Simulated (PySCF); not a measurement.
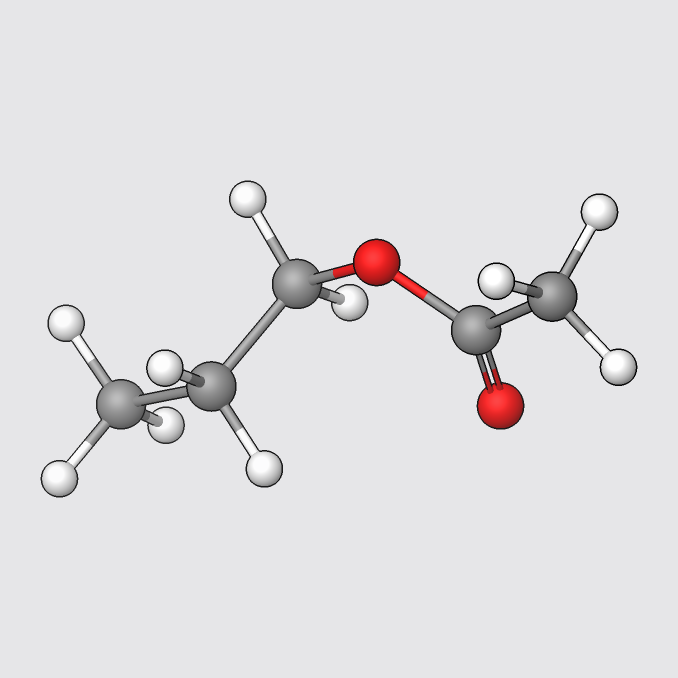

Simulated data, not a measurement (program: PySCF).

The picture shows a molecular structure as a ball-and-stick model. Colours: carbon grey, oxygen red, hydrogen white.

> Give the formula.

C5H10O2, 17 atoms: 5 carbon, 10 hydrogen and 2 oxygen.

> Name functional groups in it.

Among them: ester.

> Does it have rings?

It has no ring.

> Count the bonded pairs by element.

10 C–H, 3 C–C, 3 C–O.

> Give a SMILES string for it.

CCCOC(C)=O

Run time: the PBE0-D3(BJ)/def2-SVP geometry optimisation behind this (17 atoms in its input) needed 69 s of wall time on one thread (processor not recorded).
